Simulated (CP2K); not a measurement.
# Inner-shell spectrum of 2-carboxythiophene

Where do the core excitations of 2-carboxythiophene lie (S L₂,₃ edge), and which settings decide that?

Main program and level: CP2K 2026.2; linear-response TDDFT with core-valence separation, all-electron GAPW.

## Step 1: The structure

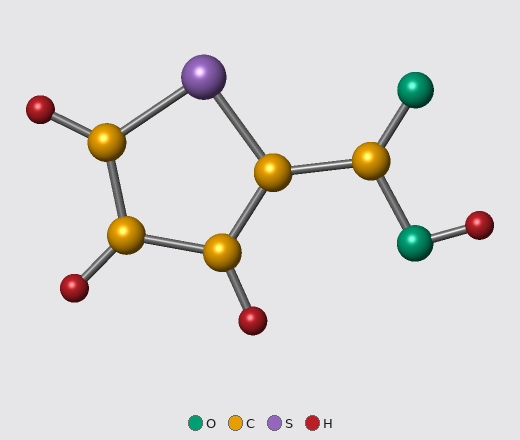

The starting structure, seen from a free direction (oxygen teal, carbon orange, sulfur purple, hydrogen red).

Bond lengths: O1–C2 1.223 Å, C2–O3 1.354 Å, C2–C4 1.444 Å, C4–C5 1.384 Å, C5–C6 1.426 Å, C6–C7 1.376 Å, C4–S8 1.715 Å, C7–S8 1.710 Å, O3–H9 0.979 Å, C5–H10 1.084 Å, C6–H11 1.083 Å, C7–H12 1.082 Å. Angles: O1–C2–O3 119.4°, O1–C2–C4 129.1°, O3–C2–C4 111.5°, C2–O3–H9 102.7°, C2–C4–C5 129.5°, C2–C4–S8 119.4°, C5–C4–S8 111.1°, C4–C5–C6 112.6°, C4–C5–H10 123.2°, C6–C5–H10 124.2°, C5–C6–C7 111.9°, C5–C6–H11 124.7°, C7–C6–H11 123.5°, C6–C7–S8 112.0°.

## Step 2: Relaxing the start structure

The start structure is a rough guess, built from the bonding pattern.

run.inp

```
&GLOBAL
  PROJECT mol
  RUN_TYPE GEO_OPT
  PRINT_LEVEL LOW
  PREFERRED_DIAG_LIBRARY SCALAPACK
&END GLOBAL
&MOTION
  &GEO_OPT
    OPTIMIZER BFGS
    MAX_ITER 60
    MAX_FORCE 6.0E-4
    MAX_DR 6.0E-3
    RMS_DR 3.0E-3
  &END GEO_OPT
&END MOTION
&FORCE_EVAL
  &DFT
    BASIS_SET_FILE_NAME BASIS_MOLOPT_UZH
    POTENTIAL_FILE_NAME POTENTIAL_UZH
    CHARGE 0
    &MGRID
      CUTOFF 320
      REL_CUTOFF 40
    &END MGRID
    &SCF
      EPS_SCF 1.0E-6
      MAX_SCF 60
    &END SCF
    &XC
      &XC_FUNCTIONAL PBE
      &END XC_FUNCTIONAL
    &END XC
  &END DFT
  &SUBSYS
    &CELL
      ABC 14 14 14
      PERIODIC XYZ
    &END CELL
    &TOPOLOGY
      &CENTER_COORDINATES
      &END CENTER_COORDINATES
    &END TOPOLOGY
    &COORD
      O     2.334200   -1.235400    1.134100
      C     1.754700   -0.491300    0.355900
      O     2.473800    0.225000   -0.540100
      C     0.340300   -0.233700    0.226200
      C    -0.324000    0.605900   -0.650600
      C    -1.737200    0.585200   -0.464600
      C    -2.108800   -0.269200    0.548300
      S    -0.760600   -1.037900    1.265900
      H     3.394200   -0.043500   -0.341100
      H     0.184600    1.209100   -1.394000
      H    -2.443500    1.167300   -1.044200
      H    -3.107800   -0.481400    0.904200
    &END COORD
    &KIND O
      BASIS_SET TZV2P-MOLOPT-PBE-GTH-q6
      POTENTIAL GTH-PBE-q6
    &END KIND
    &KIND C
      BASIS_SET TZV2P-MOLOPT-PBE-GTH-q4
      POTENTIAL GTH-PBE-q4
    &END KIND
    &KIND S
      BASIS_SET TZV2P-MOLOPT-PBE-GTH-q6
      POTENTIAL GTH-PBE-q6
    &END KIND
    &KIND H
      BASIS_SET TZV2P-MOLOPT-PBE-GTH-q1
      POTENTIAL GTH-PBE-q1
    &END KIND
  &END SUBSYS
&END FORCE_EVAL
```

Started as:

```sh
$ OMP_NUM_THREADS=2 cp2k.psmp -i run.inp -o run.out
```

Numbers of over 12 decimals in the logs are rounded to 6 here.

The program printed:

```text
 [... set-up and first SCF ...]
    21 DIIS/Diag.  0.13E-05    1.6     0.00000080       -73.0733040246 -2.84E-14
  *** SCF run converged in    21 steps ***
  Electronic density on regular grids:        -41.9999999984        0.0000000016
  Core density on regular grids:               41.9999999972       -0.0000000028
  Total charge density on r-space grids:       -0.0000000012
  Total charge density g-space grids:          -0.0000000012
  Overlap energy of the core charge distribution:               2.35792e-06
[...]
Total charge density on r-space grids:        0.0000000394
  Total charge density g-space grids:           0.0000000394
  Overlap energy of the core charge distribution:               2.12983e-06
  Self energy of the core charge distribution:               -179.540067
  Core Hamiltonian energy:                                     51.805405
  Hartree energy:                                              73.993451
  Exchange-correlation energy:                                -19.334539
  Total energy:                                               -73.075747
 ENERGY| Total FORCE_EVAL ( QS ) energy [hartree]            -73.075747
```

The job ended after 5 min (2 threads of Arm Neoverse V2, shared host; peak memory 1.6 GiB).

The optimisation converged. Bond lengths (Å): O1–C2 1.227, C2–O3 1.381, C2–C4 1.463, C4–C5 1.386, C4–S8 1.729, C5–C6 1.415, C6–C7 1.383, C7–S8 1.710, O–H 0.979, C–H 1.086.

## Step 3: S L₂,₃ edge, PBEh(45%), aug-cc-pVDZ

One atom of each bonding pattern is excited: S8 (bonded to 2 C).

run.inp

```
&GLOBAL
  PROJECT mol
  RUN_TYPE ENERGY
  PRINT_LEVEL LOW
  PREFERRED_DIAG_LIBRARY SCALAPACK
&END GLOBAL
&FORCE_EVAL
  &DFT
    BASIS_SET_FILE_NAME EMSL_BASIS_SETS
    POTENTIAL_FILE_NAME POTENTIAL
    AUTO_BASIS RI_XAS MEDIUM
    CHARGE 0
    &MGRID
      CUTOFF 300
      REL_CUTOFF 50
      NGRIDS 5
    &END MGRID
    &QS
      METHOD GAPW
    &END QS
    &POISSON
      PERIODIC NONE
      PSOLVER WAVELET
    &END POISSON
    &SCF
      SCF_GUESS ATOMIC
      EPS_SCF 1.0E-07
      MAX_SCF 60
    &END SCF
    &RELATIVISTIC
      METHOD ZORA
      ZORA_TYPE MP
      TRANSFORMATION ATOM
    &END RELATIVISTIC
    &XC
      &XC_FUNCTIONAL
        &HYB_GGA_XC_PBEH
          _BETA 0.45
        &END HYB_GGA_XC_PBEH
      &END XC_FUNCTIONAL
      &HF
        FRACTION 0.45
        &MEMORY
          MAX_MEMORY 4800
        &END MEMORY
      &END HF
    &END XC
    &XAS_TDP
      &DONOR_STATES
        DEFINE_EXCITED BY_INDEX
        ATOM_LIST 8
        STATE_TYPES 2p
        N_SEARCH 12
        LOCALIZE
      &END DONOR_STATES
      TAMM_DANCOFF T
      N_EXCITED 16
      EXCITATIONS RCS_SINGLET
      EXCITATIONS RCS_TRIPLET
      SOC
      GRID S 150 200
      &KERNEL
        RI_REGION 3
        &XC_FUNCTIONAL
          &HYB_GGA_XC_PBEH
            _BETA 0.45
          &END HYB_GGA_XC_PBEH
        &END XC_FUNCTIONAL
        &EXACT_EXCHANGE
          FRACTION 0.45
        &END EXACT_EXCHANGE
      &END KERNEL
    &END XAS_TDP
    &LOCALIZE
    &END LOCALIZE
  &END DFT
  &SUBSYS
    &CELL
      ABC 15 15 15
      PERIODIC NONE
    &END CELL
    &TOPOLOGY
      &CENTER_COORDINATES
      &END CENTER_COORDINATES
    &END TOPOLOGY
    &COORD
      O     2.267451   -1.246811    1.170780
      C     1.768765   -0.483831    0.348778
      O     2.522869    0.227971   -0.563065
      C     0.335620   -0.222120    0.215823
      C    -0.342884    0.613103   -0.658454
      C    -1.743313    0.580314   -0.460692
      C    -2.105342   -0.280024    0.559730
      S    -0.754674   -1.044496    1.276590
      H     3.448842   -0.025542   -0.370425
      H     0.167470    1.218077   -1.403810
      H    -2.459120    1.161065   -1.038122
      H    -3.105685   -0.497707    0.922867
    &END COORD
    &KIND O
      BASIS_SET aug-cc-pVDZ
      POTENTIAL ALL
    &END KIND
    &KIND C
      BASIS_SET aug-cc-pVDZ
      POTENTIAL ALL
    &END KIND
    &KIND S
      BASIS_SET aug-cc-pVDZ
      POTENTIAL ALL
    &END KIND
    &KIND H
      BASIS_SET aug-cc-pVDZ
      POTENTIAL ALL
    &END KIND
  &END SUBSYS
&END FORCE_EVAL
```

The program printed:

```text
[banner, memory and clock lines left out]
 [... set-up lines ...]
 [... banner ...]
 TOTAL NUMBERS AND MAXIMUM NUMBERS
  Total number of            - Atomic kinds:                                   4
                             - Atoms:                                         12
                             - Shell sets:                                    84
                             - Shells:                                        94
                             - Primitive Cartesian functions:                171
                             - Cartesian basis functions:                    240
                             - Spherical basis functions:                    224
  Maximum angular momentum of the orbital basis functions:                     2
 SCF PARAMETERS         Density guess:                                    ATOMIC
                        max_scf:                                              60
                        max_scf_history:                                       0
                        max_diis:                                              4
                        eps_scf:                                        1.00E-07
                        eps_scf_history:                                0.00E+00
                        eps_diis:                                       1.00E-01
                        eps_eigval:                                     1.00E-05
                        level_shift [a.u.]:                             0.000000
                        Mixing method:                           DIRECT_P_MIXING
                        No outer SCF
 Extrapolation method: initial_guess
 Number of electrons:                                                         66
 Number of occupied orbitals:                                                 33
 Number of molecular orbitals:                                                33
 Number of orbital functions:                                                224
 Number of independent orbital functions:                                    224
 SCF WAVEFUNCTION OPTIMIZATION
  Step     Update method      Time    Convergence         Total energy    Change
     1 P_Mix/Diag. 0.40E+00   24.1     1.96953537      -745.2261488207 -7.45E+02
     2 P_Mix/Diag. 0.40E+00    4.2     1.27805832      -744.0492888788  1.18E+00
     3 P_Mix/Diag. 0.40E+00    4.2     0.82464751      -743.5069166481  5.42E-01
     4 P_Mix/Diag. 0.40E+00    4.2     0.52314755      -743.2428661615  2.64E-01
     5 P_Mix/Diag. 0.40E+00    4.1     0.32923760      -743.1072271995  1.36E-01
     6 P_Mix/Diag. 0.40E+00    4.1     0.20571171      -743.0343221632  7.29E-02
     7 P_Mix/Diag. 0.40E+00    4.1     0.12769786      -742.9937477327  4.06E-02
     8 P_Mix/Diag. 0.40E+00    4.2     0.07875523      -742.9705950452  2.32E-02
     9 DIIS/Diag.  0.12E-02    4.2     0.04796482      -742.9571556096  1.34E-02
    10 DIIS/Diag.  0.14E-03    4.2     0.00028628      -742.9377100777  1.94E-02
    11 DIIS/Diag.  0.48E-04    4.3     0.00043207      -742.9377101513 -7.36E-08
    12 DIIS/Diag.  0.37E-04    4.5     0.00027890      -742.9377101622 -1.09E-08
    13 DIIS/Diag.  0.10E-04    4.5     0.00001383      -742.9377101712 -8.95E-09
    14 DIIS/Diag.  0.11E-04    4.5     0.00000836      -742.9377101712 -6.66E-11
    15 DIIS/Diag.  0.20E-05    4.3     0.00000526      -742.9377101713 -8.52E-11
    16 DIIS/Diag.  0.87E-06    4.3     0.00000101      -742.9377101713 -4.66E-12
    17 DIIS/Diag.  0.56E-06    4.3     0.00000046      -742.9377101713 -3.41E-13
    18 DIIS/Diag.  0.22E-06    4.3     0.00000026      -742.9377101713  1.14E-13
    19 DIIS/Diag.  0.19E-06    4.3     0.00000013      -742.9377101713 -2.27E-13
    20 DIIS/Diag.  0.60E-07    4.3     0.00000004      -742.9377101713 -6.82E-13
  *** SCF run converged in    20 steps ***
  Electronic density on regular grids:        -46.0748875778       19.9251124222
  Core density on regular grids:               66.0000000000       -0.0000000000
  Hard and soft densities (Lebedev):         -301.5879210645     -281.6628092467
  Total Rho_soft + Rho1_hard - Rho1_soft      -65.9999993956
  Total charge density (r-space):               0.0000006044
  Total Rho_soft + Rho0_soft (g-space):         0.0000006878
  Overlap energy of the core charge distribution:               8.46172e-06
  Self energy of the core charge distribution:               -468.969362
  Core Hamiltonian energy:                                   -278.045982
  Hartree energy:                                             149.676790
  Exchange-correlation energy:                                -13.455919
  Hartree-Fock Exchange energy:                               -30.946129
  GAPW| Exc from hard and soft atomic rho1:                   -26.573024
  GAPW| local Eh = 1 center integrals:                        -74.624092
  Total energy:                                              -742.937710
  !===========================================================================!
  !                              XAS TDP                                      !
  !    Starting TDDFPT driven X-rays absorption spectroscopy calculations     !
  !===========================================================================!
  # Create and initialize the XAS_TDP environment
 LOCALIZE| The spread relative to a set of orbitals is computed
 LOCALIZE| Orbitals to be localized: Those with index between          1 and       12
 LOCALIZE| Spread defined by the Berry phase operator
 LOCALIZE| Optimal unitary transformation generated by Jacobi algorithm
  XAS_TDP| Reference calculation: Restricted Closed-Shell Kohn-Sham
  XAS_TDP| Tamm-Dancoff Approximation (TDA): On
  XAS_TDP| Transition Dipole Representation: VELOCITY
  XAS_TDP| EPS_PGF_XAS: 1.0E-05 (= EPS_PGF_ORB)
  XAS_TDP| EPS_FILTER: 1.0E-10
  XAS_TDP| Radial Grid(s) Info: Kind,  na,  nr
                                   S, 150, 200
  XAS_TDP| RI Region's Radius:  3.00 Ang
  XAS_TDP| XC Kernel Functional(s) used for the kernel:
 [... set-up lines ...]
  XAS_TDP| Exact Exchange Kernel: Yes
  EXACT_EXCHANGE| Scale: 0.450
  EXACT_EXCHANGE| Potential : Coulomb
  EXACT_EXCHANGE| EPS_SCREENING: 1.0E-08
  XAS_TDP| Overlap matrix occupation:  1.00
  # Localizing core orbitals for better identification
    Spread Functional     sum_in -w_i ln(|z_in|^2)    sum_in w_i(1-|z_in|^2)
                          sum_in w_i(1-|z_in|^2)/n
    Initial Spread (Berry) :                 1.6504809871        1.6476863339
                                             0.1373071945
    Localization by iterative Jacobi rotation
    Localization  for spin   1 converged in   2154 iterations
    Spread Functional     sum_in -w_i ln(|z_in|^2)    sum_in w_i(1-|z_in|^2)
                          sum_in w_i(1-|z_in|^2)/n
    Total Spread (Berry) :                   1.4076348687        1.4058869873
                                             0.1171572489
  # Diagonalize localized MOs wrt the KS matrix in the subspace of each excited
    atom for better donor state identification.
  # Assign the relevant subset of the   12  lowest energy MOs to excited atoms
                    Associated    Associated        Distance to   MO spread (Ang^2)
  Spin  MO index    atom index     atom kind    MO center (Ang)   -w_i ln(|z_ij|^2)
     1         1             8             S          5.932E-06           3.569E-03
     1         9             8             S          2.023E-03           7.648E-02
     1        10             8             S          9.375E-05           6.827E-02
     1        11             8             S          1.941E-03           6.819E-02
     1        12             8             S          4.092E-05           6.807E-02
  # Integrating the xc kernel on the atomic grids ...
      Excited atom, natoms in RI_REGION:
                 8                    7
  # Computing the RI 3-center Coulomb integrals ...
  # Computing the RI 3-center Exchange integrals for batch    1(/   1) of 1 atoms of kind: S
  # Start of calculations for donor state of type 2p for atom   8 of kind S
    The following localized MO(s) have been associated with the donor state(s)
    based on the overlap with the components of a minimal STO basis:
                                             Spin   MO index     overlap(sum)
                                                1         10          1.51404
                                                1         11          1.47775
                                                1         12          1.14549
    The next best overlap for spin 1 is 0.02240 for MO with index    9
    Mulliken population analysis retricted to the associated MO(s) yields:
                                                  Spin  MO index     charge
                                                     1        10      1.004
                                                     1        11      1.003
                                                     1        12      1.000
    Calculations done:
    First singlet XAS excitation energy (eV):                164.143345
    First triplet XAS excitation energy (eV):                163.930714
    First SOC XAS excitation energy (eV):                    163.599899
  !===========================================================================!
  !     End of TDDFPT driven X-rays absorption spectroscopy calculations      !
  !===========================================================================!
 ENERGY| Total FORCE_EVAL ( QS ) energy [hartree]           -742.937710
```

The job ended after 1.9 min (2 threads; peak memory 3 GiB).

224 basis functions. The leading line of an atom is its first one with 35 % of the strongest within 2.5 eV of its lowest line over the strength cut. The first lines with a strength over 0.0003, states within 0.01 eV together:

```
              atom  energy (eV)  states  strength, one atom
S8 (bonded to 2 C)       164.66       2              0.0022
                         164.86       3              0.0008
                         165.06       1              0.0014
                         165.74       2              0.0018
                         166.08       1              0.0038
                         166.70       1              0.0009
                         166.87       2              0.0095
```

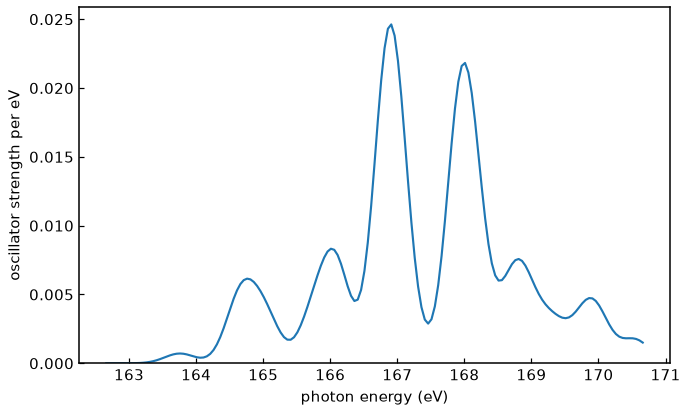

The S L₂,₃ spectrum of all atoms, Gaussian full width 0.5 eV.

## Step 4: GW2X correction, S L₂,₃ edge

Changed: GW2X switched on. The orbitals of the earlier run with this functional and basis are copied in, so most of the SCF is skipped.

run.inp: that of step 3 with these lines changed.

```diff
@@ -25,3 +25,3 @@
     &SCF
-      SCF_GUESS ATOMIC
+      SCF_GUESS RESTART
       EPS_SCF 1.0E-07
@@ -72,2 +72,4 @@
       &END KERNEL
+      &GW2X
+      &END GW2X
     &END XAS_TDP
```

The program printed:

```text
 [... SCF ...]
 Total energy:                                              -742.937710
 [...]
  # Start of calculations for donor state of type 2p for atom   8 of kind S
    The following localized MO(s) have been associated with the donor state(s)
    based on the overlap with the components of a minimal STO basis:
                                             Spin   MO index     overlap(sum)
                                                1         10          1.51404
                                                1         11          1.47775
                                                1         12          1.14549
    The next best overlap for spin 1 is 0.02240 for MO with index    9
    Mulliken population analysis retricted to the associated MO(s) yields:
                                                  Spin  MO index     charge
                                                     1        10      1.004
                                                     1        11      1.003
                                                     1        12      1.000
    - GW2X correction for donor MO with spin  1 and MO index   10:
                             iteration                convergence (eV)
                                     1                        9.141751
                                     2                        1.201166
                                     3                        0.009047
      Final GW2X shift for this donor MO (eV):   2.871803
    - GW2X correction for donor MO with spin  1 and MO index   11:
                             iteration                convergence (eV)
                                     1                        9.146885
[...]
Final GW2X shift for this donor MO (eV):   2.937050
    - GW2X correction for donor MO with spin  1 and MO index   12:
                             iteration                convergence (eV)
[...]
2                        1.216838
                                     3                        0.009113
      Final GW2X shift for this donor MO (eV):   2.933440
    Calculations done:
    First singlet XAS excitation energy (eV):                167.075425
    First triplet XAS excitation energy (eV):                166.863538
    First SOC XAS excitation energy (eV):                    166.528297
    Ionization potentials for XPS (GW2X + SOC):              172.674875
                                                             171.625401
                                                             171.537901
  !===========================================================================!
  !     End of TDDFPT driven X-rays absorption spectroscopy calculations      !
  !===========================================================================!
 ENERGY| Total FORCE_EVAL ( QS ) energy [hartree]           -740.731814
```

Wall time 38 s (2 threads); peak memory 3.1 GiB; 66 s of CPU time.

The closing ENERGY line (-740.732 Ha) differs from the SCF total energy (-742.938 Ha); it is printed after the GW2X step and isn't used here.

The lowest line over the strength cut lies at 167.59 eV, against 164.66 eV (PBEh(45%), aug-cc-pVDZ).

Core ionisation energies at this level: S8 171.54/171.63/172.67 eV; the 2p½ level lies 1.09 eV above the 2p3/2 pair.

[end of part 1 of 2]

[Banner, clock and machine lines of the logs are left out without a mark of their own.]

[Logs are printed without paths, hosts, clocks, repeated set-up lines and the standing remarks that a program may print on its own settings, such as how far it seeks lower states.]

[Hosts, paths, dates, database ids (printed as entryN), source tags and the programs' standing remarks are cut or masked in the printed files.]
